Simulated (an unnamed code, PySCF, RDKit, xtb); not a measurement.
**C6H9NO: which of the isomers drawn lies lowest?**

Which of a sample of isomers of C6H9NO is the most stable in the gas at 298.15 K, and what are its properties? The sample is small against all isomers, and the most stable one of this formula need not be in it.

Plan: many cheap relaxations first (GFN2-xTB), then density-functional screening, relaxation at r2SCAN-D4/def2-SVP, vibrations (at GFN2-xTB) and a final energy. The numbers are computed, not measured.

**1. Possible bonding patterns**

Isomers were taken from a list of plausible structures; this is a sample, not all of them. That gives 7 candidates.

```
label                   SMILES     spin
 c181  C#C[C@@H]1CO[C@@H](N)C1  singlet
 c248   C#C[C@@H]1CO[C@H](N)C1  singlet
 c367    C#C[C@@H]1CCO[C@@H]1N  singlet
 c657        C#C[C@@]1(N)CCOC1  singlet
 c714     C#C[C@@H]1COC[C@H]1N  singlet
 c908     C#C[C@@H]1CCO[C@H]1N  singlet
 c913    C#C[C@@H]1COC[C@@H]1N  singlet
```

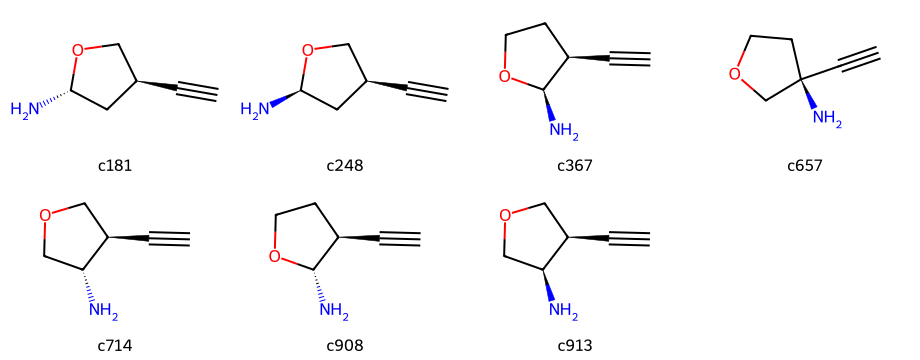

Structural formulas of the candidates.

Candidates are built by distance geometry, with a force field where one applies, in up to four conformers (letters a to d).

**2. First filter: tight binding**

All 20 starts are relaxed the same way. One of them, c908a (taken from a list of positional isomers, embedded by distance geometry and MMFF94), in full:

File start.xyz:

```xyz
17
c908a
C     -3.375886    -1.379330     0.468915
C     -2.310606    -0.868222     0.690201
C     -0.962684    -0.333176     0.989591
C      0.129805    -1.215453     0.399780
C      0.385919    -2.192702     1.513018
C     -0.572978    -0.274689     2.490375
N      0.266053     0.787246     2.860673
O      0.154080    -1.484122     2.731279
H     -4.354234    -1.754783     0.313734
H     -0.952494     0.680046     0.506952
H      1.091868    -0.564922     0.280170
H     -0.116713    -1.673672    -0.546941
H     -0.321400    -3.002627     1.435605
H      1.358418    -2.564227     1.514118
H     -1.477107    -0.306687     3.085652
H      0.408477     0.719239     3.856783
H      1.118601     0.651645     2.371064
```

Run with:

```sh
$ xtb start.xyz --gfn 2 --opt
```

What it wrote, cut to the lines that bear on the results:

```text
* xtb version 6.7.1
[...]
          :  # basis functions                  41          :
[...]
          :  # electrons                        44          :
[...]
          :  Hamiltonian                  GFN2-xTB          :
[...]
          :  net charge                          0          :
          :  unpaired electrons                  0          :
[...]
   *** convergence criteria satisfied after 11 iterations ***
[...]
   *** GEOMETRY OPTIMIZATION CONVERGED AFTER 15 ITERATIONS ***
[...]
   *** convergence criteria satisfied after 3 iterations ***
[...]
         ::                     SUMMARY                     ::
         :::::::::::::::::::::::::::::::::::::::::::::::::::::
         :: total energy             -24.351066395814 Eh    ::
         :: gradient norm              0.000926982848 Eh/a0 ::
         :: HOMO-LUMO gap              6.158529355749 eV    ::
         ::.................................................::
         :: SCC energy               -24.709391708023 Eh    ::
         :: -> isotropic ES            0.034334801958 Eh    ::
         :: -> anisotropic ES          0.001084027753 Eh    ::
         :: -> anisotropic XC          0.015826086653 Eh    ::
         :: -> dispersion             -0.011963102098 Eh    ::
         :: repulsion energy           0.358325312209 Eh    ::
         :: add. restraining           0.000000000000 Eh    ::
         :: total charge              -0.000000000000 e     ::
         :::::::::::::::::::::::::::::::::::::::::::::::::::::
[...]
        22        2.0000           -0.3842261             -10.4553 (HOMO)
        23                         -0.1579043              -4.2968 (LUMO)
[...]
          | TOTAL ENERGY              -24.351066395814 Eh   |
          | GRADIENT NORM               0.000926982848 Eh/α |
          | HOMO-LUMO GAP               6.158529355749 eV   |
           -------------------------------------------------
[...]
```

**3. Distinct minima at GFN2-xTB**

20 of the 20 relaxations converged; the search merged 2 into others by its test of bonds and energy. 18 distinct structures remain:

| label | start | SMILES after | spin | energy (kcal/mol) |
| --- | --- | --- | --- | --- |
| c248a | drawn | C#C[C@@H]1CO[C@H](N)C1 | singlet | 0.0 |
| c908a | drawn | C#C[C@@H]1CCO[C@H]1N | singlet | 0.1 |
| c181a | drawn | C#C[C@@H]1CO[C@@H](N)C1 | singlet | 0.6 |
| c908b | drawn | C#C[C@@H]1CCO[C@H]1N | singlet | 2.4 |
| c181c | drawn | C#C[C@@H]1CO[C@@H](N)C1 | singlet | 2.9 |
| c248b | drawn | C#C[C@@H]1CO[C@H](N)C1 | singlet | 2.9 |
| c248c | drawn | C#C[C@@H]1CO[C@H](N)C1 | singlet | 2.9 |
| c181b | drawn | C#C[C@@H]1CO[C@@H](N)C1 | singlet | 3.1 |
| c367b | drawn | C#C[C@@H]1CCO[C@@H]1N | singlet | 3.2 |
| c908c | drawn | C#C[C@@H]1CCO[C@H]1N | singlet | 4.0 |
| c248d | drawn | C#C[C@@H]1CO[C@H](N)C1 | singlet | 4.0 |
| c714a | drawn | C#C[C@@H]1COC[C@H]1N | singlet | 5.4 |
| c714c | drawn | C#C[C@@H]1COC[C@H]1N | singlet | 5.6 |
| c913a | drawn | C#C[C@@H]1COC[C@@H]1N | singlet | 5.8 |
| c657b | drawn | C#C[C@@]1(N)CCOC1 | singlet | 5.8 |
| c657c | drawn | C#C[C@@]1(N)CCOC1 | singlet | 6.0 |
| c913b | drawn | C#C[C@@H]1COC[C@@H]1N | singlet | 6.4 |
| c714b | drawn | C#C[C@@H]1COC[C@H]1N | singlet | 7.2 |

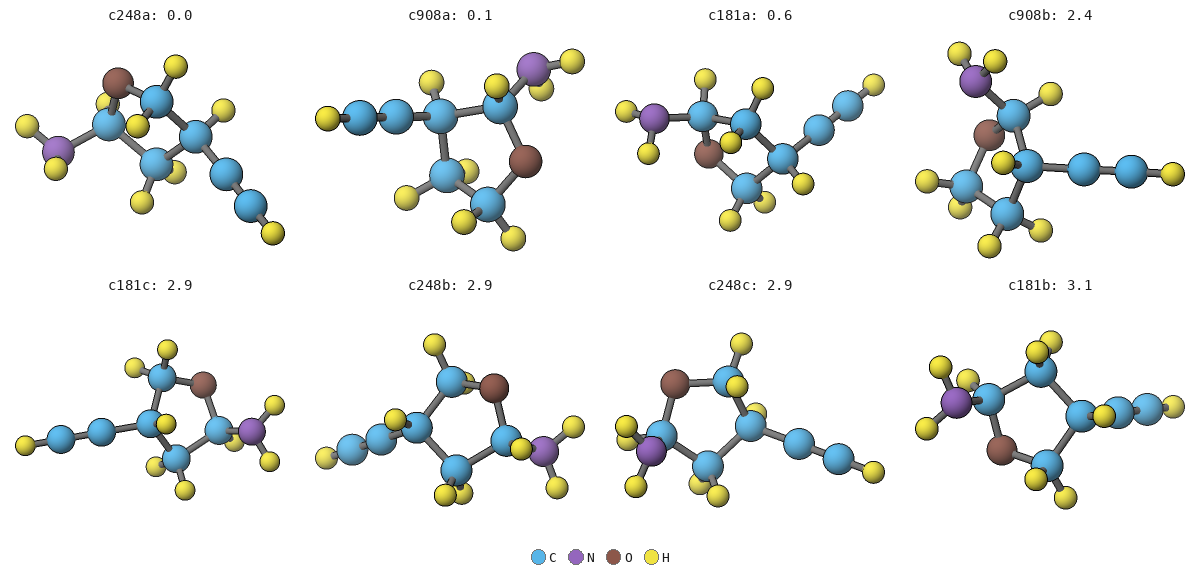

The 8 lowest minima that did not fall apart, with their GFN2-xTB energies in kcal/mol.

**4. Second filter: single points**

A choice of the minima (the low ones first, few conformers of a pattern, up to a cap) and the lowest that fell apart get a single point at r2SCAN-D4/def2-SVP on the tight-binding geometry, and one at HF/STO-3G for comparison. Some singlets are also tried as triplets at the same geometry (label ending in t). Within 40 kcal/mol but not screened, among others: c248c, c181b, c908c, c248d, c714b. The first, c248a:

File input.yaml:

```yaml
crystal:
  periodic: [false, false, false]
  atoms:
    - {symbol: C, position_ang: [-2.061774, -2.802924, -0.691446]}
    - {symbol: C, position_ang: [-1.388557, -2.433342, 0.226197]}
    - {symbol: C, position_ang: [-0.587130, -1.951814, 1.327890]}
    - {symbol: C, position_ang: [-1.417184, -1.301220, 2.448034]}
    - {symbol: C, position_ang: [0.446607, 0.049362, 2.230617]}
    - {symbol: C, position_ang: [0.350533, -0.795791, 0.946530]}
    - {symbol: "N", position_ang: [0.241542, 1.439998, 1.938526]}
    - {symbol: O, position_ang: [-0.505980, -0.492497, 3.153102]}
    - {symbol: H, position_ang: [-2.645232, -3.150480, -1.490464]}
    - {symbol: H, position_ang: [-0.006411, -2.780530, 1.747262]}
    - {symbol: H, position_ang: [-2.230972, -0.699404, 2.014222]}
    - {symbol: H, position_ang: [-1.842878, -2.019650, 3.149460]}
    - {symbol: H, position_ang: [1.426913, -0.040996, 2.713461]}
    - {symbol: H, position_ang: [-0.692245, 1.593052, 1.571649]}
    - {symbol: H, position_ang: [0.342444, 1.999608, 2.777058]}
    - {symbol: H, position_ang: [1.325949, -1.141905, 0.616779]}
    - {symbol: H, position_ang: [-0.089299, -0.191487, 0.152788]}
basis:
  gaussian:
    orbitals: def2-SVP
output: {orbitals: {seedname: orbitals}}
scf:
  lower_state_search: off
total_charge: 0
hamiltonian:
  xc: r2scan
  dispersion: d4
```

Run with:

```sh
$ dft run input.yaml --threads 2 --pin off --max-ram 5220MiB --events-out events.jsonl --progress --plain --runs-dir runs
```

What it wrote, cut to the lines that bear on the results:

```text
Warning: RAYON_NUM_THREADS=2 ignored (pool sized by the plan → 2); use --threads N
Functional definition: r2SCAN
  name "r2SCAN"
[...]
1785 factors; their error is unknown
[...]
mean field -9890.39148692 eV, -363.4651831961 hartree, gradient 6.5e-6 eV, S^2 0.000000; 0 other end points of the search recorded, 0 dependent functions left out
reference -9890.39149834 eV, -363.4651836157 hartree; 30, 30 occupied and 127, 127 virtual orbitals, 1785 factors
Total energy: -9890.50012334 eV, -363.4691755111 hartree
Checks for a lower state left out: stability, starts, cluster_reference, orbital_swaps, neighbouring_geometries, increment
```

Run time: 3.3 s. Hardware: 2 threads of Intel Xeon at 2.70GHz, shared host; peak memory 0.22 GiB.

Relative energies in kcal/mol, each column from its lowest structure that stays in one piece:

```
 label                   SMILES     spin  GFN2-xTB  HF/STO-3G  r2SCAN-D4/def2-SVP
 c248a   C#C[C@@H]1CO[C@H](N)C1  singlet       0.0        0.0                 0.0
 c908a     C#C[C@@H]1CCO[C@H]1N  singlet       0.1        1.2                 0.9
 c181a  C#C[C@@H]1CO[C@@H](N)C1  singlet       0.6        0.8                 0.9
 c367b    C#C[C@@H]1CCO[C@@H]1N  singlet       3.2        2.4                 1.0
 c181c  C#C[C@@H]1CO[C@@H](N)C1  singlet       2.9        2.6                 2.2
 c908b     C#C[C@@H]1CCO[C@H]1N  singlet       2.4        2.5                 3.2
 c248b   C#C[C@@H]1CO[C@H](N)C1  singlet       2.9        2.4                 3.3
 c913a    C#C[C@@H]1COC[C@@H]1N  singlet       5.8        5.8                 7.0
 c913b    C#C[C@@H]1COC[C@@H]1N  singlet       6.4        6.7                 7.2
 c657b        C#C[C@@]1(N)CCOC1  singlet       5.8        6.0                 8.6
 c714c     C#C[C@@H]1COC[C@H]1N  singlet       5.6        5.8                 8.6
 c714a     C#C[C@@H]1COC[C@H]1N  singlet       5.4        6.3                 8.6
 c657c        C#C[C@@]1(N)CCOC1  singlet       6.0        6.5                 9.3
c248at   C#C[C@@H]1CO[C@H](N)C1  triplet         –          –               128.0
c908at     C#C[C@@H]1CCO[C@H]1N  triplet         –          –               129.5
```

**5. Relaxing the best candidates**

6 candidates are relaxed at r2SCAN-D4/def2-SVP (chosen among the lowest in one piece, one conformer a pattern). The first, c248a:

input.yaml, as its differences from that of step 4:

```diff
@@ -9,3 +9,3 @@
     - {symbol: C, position_ang: [0.350533, -0.795791, 0.946530]}
-    - {symbol: "N", position_ang: [0.241542, 1.439998, 1.938526]}
+    - {symbol: N, position_ang: [0.241542, 1.439998, 1.938526]}
     - {symbol: O, position_ang: [-0.505980, -0.492497, 3.153102]}
@@ -23,6 +23,2 @@
     orbitals: def2-SVP
-output: {orbitals: {seedname: orbitals}}
-scf:
-  lower_state_search: off
-total_charge: 0
 hamiltonian:
@@ -30 +26,5 @@
   dispersion: d4
+scf:
+  lower_state_search: off
+relax:
+  f_tol: 0.006
```

Run with:

```sh
$ dft run input.yaml --threads 2 --pin off --max-ram 5220MiB --events-out events.jsonl --progress --plain --runs-dir runs
```

What it wrote, cut to the lines that bear on the results:

```text
Warning: RAYON_NUM_THREADS=2 ignored (pool sized by the plan → 2); use --threads N
[...]
Functional definition: r2SCAN
  name "r2SCAN"
[...]
1785 factors; their error is unknown
[...]
mean field -9890.39148488 eV, -363.4651831212 hartree, gradient 7.8e-6 eV, S^2 0.000000; 0 other end points of the search recorded, 0 dependent functions left out
[...]
reference -9890.39149630 eV, -363.4651835409 hartree; 30, 30 occupied and 127, 127 virtual orbitals, 1785 factors
[...]
Atom 13 at    -0.387275     1.821629     1.687771 Å, force    -0.000849     0.000162    -0.000070 eV/Å
Atom 14 at     0.634276     1.925237     2.967112 Å, force    -0.000143     0.000366     0.000374 eV/Å
Atom 15 at     1.154638    -0.924053     0.393400 Å, force     0.000762    -0.000000    -0.000249 eV/Å
Atom 16 at    -0.374841    -0.032555     0.219424 Å, force    -0.000280     0.000592    -0.000106 eV/Å
Dipole moment:    -0.038964     0.041953    -0.045672 e Å
Checks for a lower state left out: stability, starts, cluster_reference, orbital_swaps, neighbouring_geometries, increment
```

Run time: 59 s. Hardware: 2 threads of Intel Xeon at 2.70GHz, shared host; peak memory 0.23 GiB.

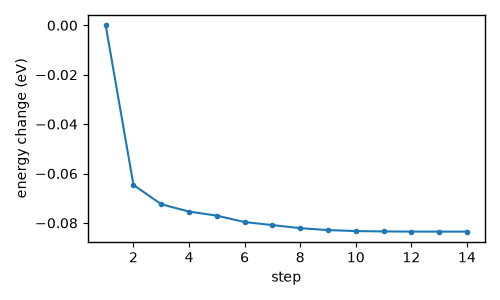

Energy along the run, all evaluated steps.

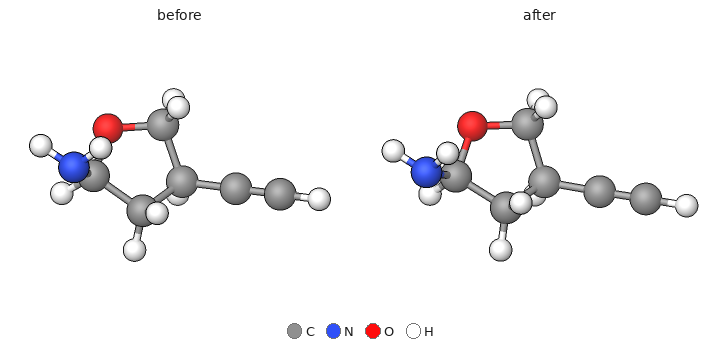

Before and after, at one scale.

After the run. Some bond lengths: C1–C2 1.215 Å, C2–C3 1.453 Å, C3–C4 1.542 Å, C3–C6 1.536 Å, C5–C6 1.532 Å, C5–N7 1.425 Å, C4–O8 1.410 Å, C5–O8 1.454 Å, C1–H9 1.074 Å, C3–H10 1.107 Å, C4–H11 1.111 Å, C4–H12 1.102 Å, C5–H13 1.106 Å, N7–H14 1.021 Å, N7–H15 1.019 Å, C6–H16 1.099 Å. Some angles: C1–C2–C3 178.9°, C2–C3–C4 114.9°, C2–C3–C6 115.6°, C4–C3–C6 99.8°, C3–C4–O8 104.8°, C3–C6–C5 103.5°, C6–C5–N7 112.2°, C6–C5–O8 105.1°, N7–C5–O8 114.3°, C4–O8–C5 110.5°.

**6. The relaxed candidates**

```
label     spin  r2SCAN-D4/def2-SVP (kcal/mol)  r2SCAN-D4/def2-SVP, relaxed (kcal/mol)  time
c248a  singlet                            0.0                                     0.0  59 s
c181a  singlet                            0.9                                     0.8  58 s
c908a  singlet                            0.9                                     1.2  52 s
c367b  singlet                            1.0                                     1.4  48 s
c913a  singlet                            7.0                                     7.0  57 s
c657b  singlet                            8.6                                     7.6  83 s
```

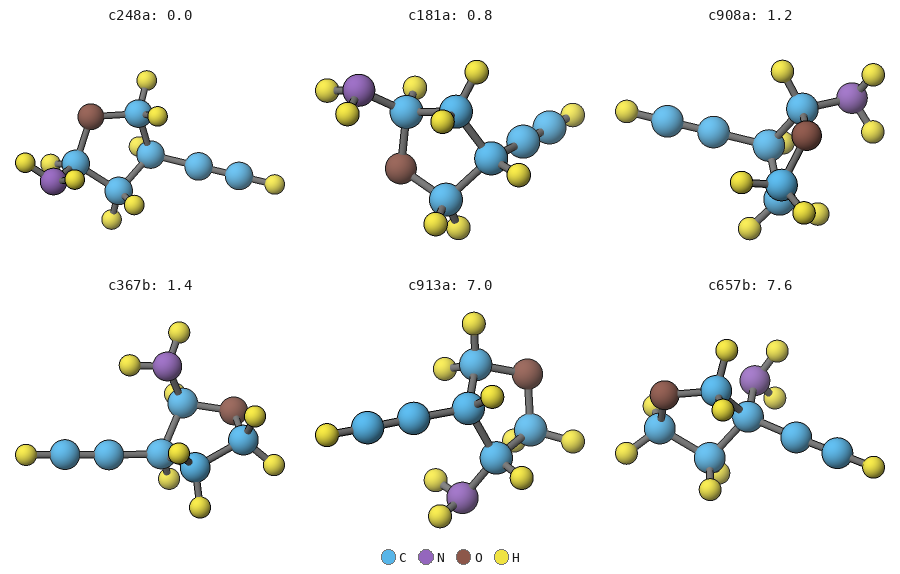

The relaxed structures, with energies at r2SCAN-D4/def2-SVP in kcal/mol.

(Part 1 of 3 ends here.)
